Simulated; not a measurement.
B2SiNH7: several calculations on one system

Part 1: Relaxation

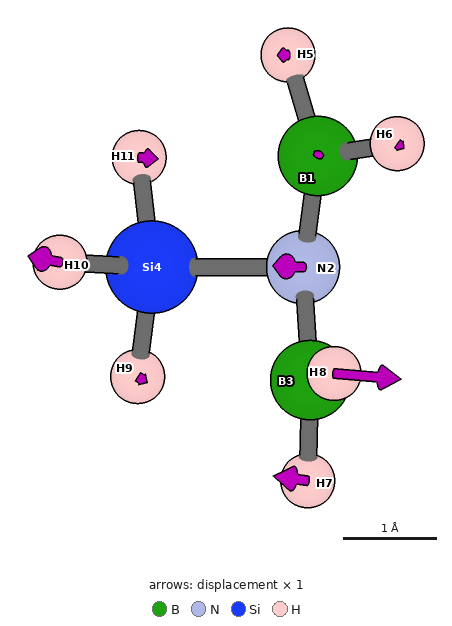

This is a relaxation of B$_{2}$SiNH$_{7}$. The starting structure is drawn; purple arrows show the displacements, at their true length. The two geometries are superimposed by the best rigid fit.

Style: ball-and-stick. Shown from a free direction.

The run was meant to prepare an end point of a later path (hydrogen shift) calculation, from a guessed geometry; whether the relaxed structure still is that end point isn't judged here.

Level of theory: RKS B3LYP-D4/def2-SVP.

The input:
```yaml
crystal:
  periodic: [false, false, false]
  atoms:
    - { symbol: B, position_ang: [-0.8071, 1.0131, 0.7745] }
    - { symbol: "N", position_ang: [0.2848, 0.062, 0.5562] }
    - { symbol: B, position_ang: [-0.2595, -1.3599, 0.7398] }
    - { symbol: Si, position_ang: [0.9044, 0.2086, -1.1526] }
    - { symbol: H, position_ang: [-0.7119, 2.1718, 0.3937] }
    - { symbol: H, position_ang: [-1.5569, 0.957, 1.7075] }
    - { symbol: H, position_ang: [0.5515, -2.2687, 0.6793] }
    - { symbol: H, position_ang: [-1.2968, -1.5694, 1.0996] }
    - { symbol: H, position_ang: [1.9213, -0.7442, -1.3571] }
    - { symbol: H, position_ang: [-0.2872, -0.0844, -2.0379] }
    - { symbol: H, position_ang: [1.3226, 1.5571, -1.3825] }
basis:
  gaussian: { orbitals: def2-SVP }
hamiltonian:
  xc: b3lyp
  dispersion: d4
relax:
  f_tol: 0.02
  max_steps: 50
```

Command:
```bash
dft run input.yaml --threads 2 --pin off --max-ram 3072MiB --backend cpu --events-out ev --progress --plain --runs-dir out
```

**What did the optimiser do to the structure, and how much energy did it gain?**

H8 moves most after the best rigid fit: 0.80 Å. By element the largest moves are H 0.80 Å, N 0.53 Å, B 0.09 Å, Si 0.08 Å. Among the contacts that change: N2–B3 1.534 → 1.433 Å, B3–H8 1.118 → 1.205 Å, Si4–H9 1.408 → 1.486 Å, Si4–H11 1.430 → 1.486 Å. Among the angles between lasting bonds that change: B1–N2–B3 108.6° → 120.8°, B3–N2–Si4 107.9° → 119.9°, H5–B1–H6 109.6° → 120.7°. After 8 accepted moves (9 points after the start) the energy has fallen by 30.9 kcal/mol. The largest force component goes from 4.1 to 0.011 eV/Å. The line search rejected the trial step at point 6 of the run, counted from 0. The forces were under the threshold at step 7 (counted from 0), but the run went on from there. Cost: 28 s on 2 threads of AMD EPYC 7R13 Processor (Zen 3), on a shared host, peak memory 0.21 GiB.

Part 2: Relaxation

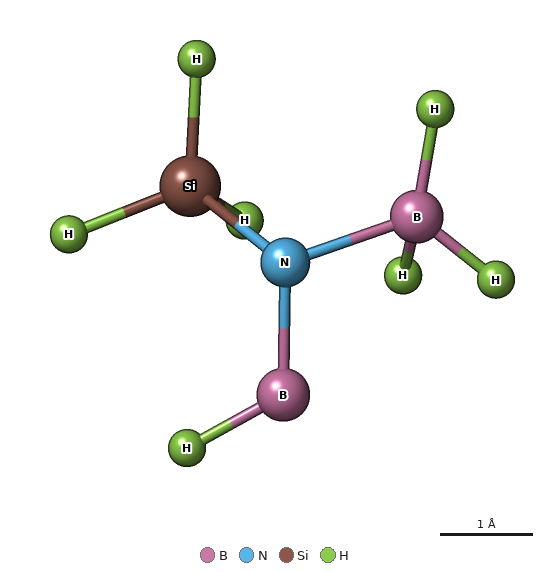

Starting structure of B₂SiNH₇. Style: ball-and-stick. Shown at a tilt.

The run was meant to prepare an end point of a later path (hydrogen shift) calculation, from a guessed geometry; whether the relaxed structure still is that end point isn't judged here.

These are results of RKS B3LYP-D4/def2-SVP, not measurements.

The input:
```yaml
crystal:
  periodic: [false, false, false]
  atoms:
    - { symbol: B, position_ang: [-0.8071, 1.0131, 0.7745] }
    - { symbol: "N", position_ang: [0.2848, 0.062, 0.5562] }
    - { symbol: B, position_ang: [-0.2595, -1.3599, 0.7398] }
    - { symbol: Si, position_ang: [0.9044, 0.2086, -1.1526] }
    - { symbol: H, position_ang: [-0.7119, 2.1718, 0.3937] }
    - { symbol: H, position_ang: [-1.04937, -0.89316, 0.01374] }
    - { symbol: H, position_ang: [0.5515, -2.2687, 0.6793] }
    - { symbol: H, position_ang: [-1.2968, -1.5694, 1.0996] }
    - { symbol: H, position_ang: [1.9213, -0.7442, -1.3571] }
    - { symbol: H, position_ang: [-0.2872, -0.0844, -2.0379] }
    - { symbol: H, position_ang: [1.3226, 1.5571, -1.3825] }
basis:
  gaussian: { orbitals: def2-SVP }
hamiltonian:
  xc: b3lyp
  dispersion: d4
relax:
  f_tol: 0.02
  max_steps: 50
output:
  orbitals: {}
```

Launched with:
```bash
dft run input.yaml --threads 2 --pin off --max-ram 3072MiB --backend cpu --events-out ev --progress --plain --runs-dir out
```

What does the optimiser find from here?

Answer. The largest move after the best rigid fit is that of H8, 1.27 Å. By element the largest moves are H 1.27 Å, N 0.73 Å, B 0.55 Å, Si 0.40 Å. Some distances before and after: B1–H8 2.649 → 1.305 Å, B1–B3 2.436 → 1.890 Å, B3–H8 1.118 → 1.496 Å, B3–Si4 2.720 → 3.065 Å. New bonds form, among them: B1–H8 (2.65 → 1.30 Å). Among the angles between lasting bonds that change: N2–B3–H6 78.2° → 118.1°, N2–B3–H8 122.8° → 88.6°, H6–B3–H8 69.4° → 101.2°. Over 22 accepted moves (23 points after the start) the energy falls by 609.9 kJ/mol. The largest force component goes from 4.5 to 0.018 eV/Å. The line search rejected the trial step at point 13 of the run, counted from 0.

Final geometry:

```xyz
11

B    -0.5683    0.5439    0.9175
N     0.0470   -0.0715   -0.1208
B    -0.5458   -1.3120    0.5629
Si    1.0097    0.2984   -1.5301
H    -0.7249    1.6490    1.3472
H    -1.5449   -1.8031    0.0880
H     0.1912   -1.9989    1.2336
H    -1.1312   -0.4123    1.6043
H     2.2917   -0.4570   -1.4667
H     0.2722   -0.1063   -2.7597
H     1.2760    1.7627   -1.5494
```

The end point in the same view:

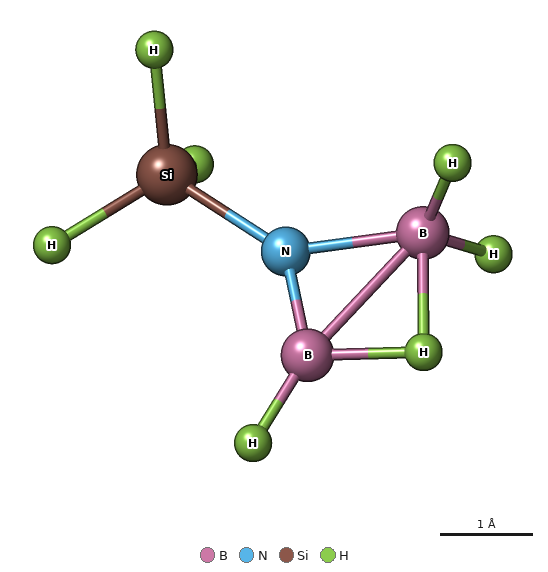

Part 3: Path

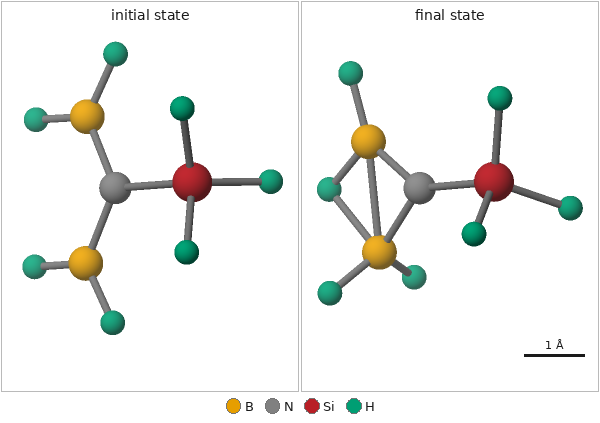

The two relaxed end points of a path for B₂SiNH₇. A ball-and-stick model, seen from a free direction.

These are results of RKS B3LYP-D4/def2-SVP, not measurements.

Settings: 7 movable images; climbing image; force threshold 0.03 eV/Å; iteration limit 60.

Start:
```xyz
11

B    -0.8653    1.0614    0.8038
N    -0.1368   -0.0448    0.2575
B    -0.2581   -1.3554    0.8233
Si    0.8662    0.2078   -1.2080
H    -0.7881    2.1450    0.2741
H    -1.5511    0.9027    1.7813
H     0.3233   -2.2828    0.3118
H    -0.9423   -1.5221    1.8006
H     1.9486   -0.8102   -1.2320
H     0.0209    0.0665   -2.4269
H     1.4480    1.5749   -1.1649
```

End:
```xyz
11

B    -0.3511    0.8181    1.1146
N     0.0230    0.0960    0.0311
B    -0.7069   -1.0116    0.8044
Si    0.8754    0.2770   -1.4824
H    -0.2549    1.9347    1.5321
H    -1.8252   -1.3123    0.4520
H    -0.0382   -1.8199    1.4080
H    -0.9996   -0.0156    1.8810
H     1.9970   -0.7011   -1.5395
H    -0.0548    0.0104   -2.6151
H     1.4006    1.6673   -1.5655
```

### Predict the minimum-energy path and its barrier.

The energy climbs by 1.56 eV to image 6 and then falls by 1.00 eV, so the end point sits at +0.56 eV. Breaking: B1–H6 (1.20 → 2.30 at the top → 2.67 Å). Forming: B1–H8 (2.77 → 2.30 at the top → 1.30 Å), B3–H6 (2.77 → 1.22 at the top → 1.21 Å). The band is converged. At the top, the vibrational analysis gives one imaginary mode (315i cm⁻¹), as a transition state must have.

Energies of the converged images:

```tsv
image	path (Å)	E (eV)
0	0.00	0.000
1	0.95	0.003
2	1.90	0.264
3	2.85	0.592
4	3.80	0.629
5	4.75	1.154
6	5.70	1.558
7	6.99	0.876
8	8.29	0.559
```

The geometry at the top of the path:

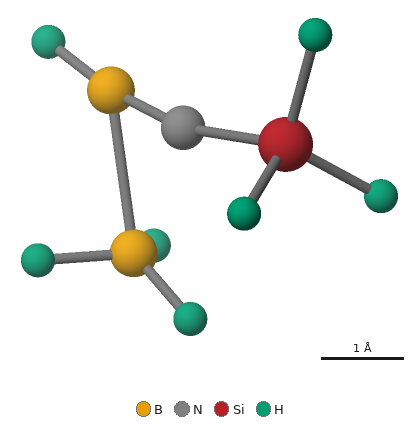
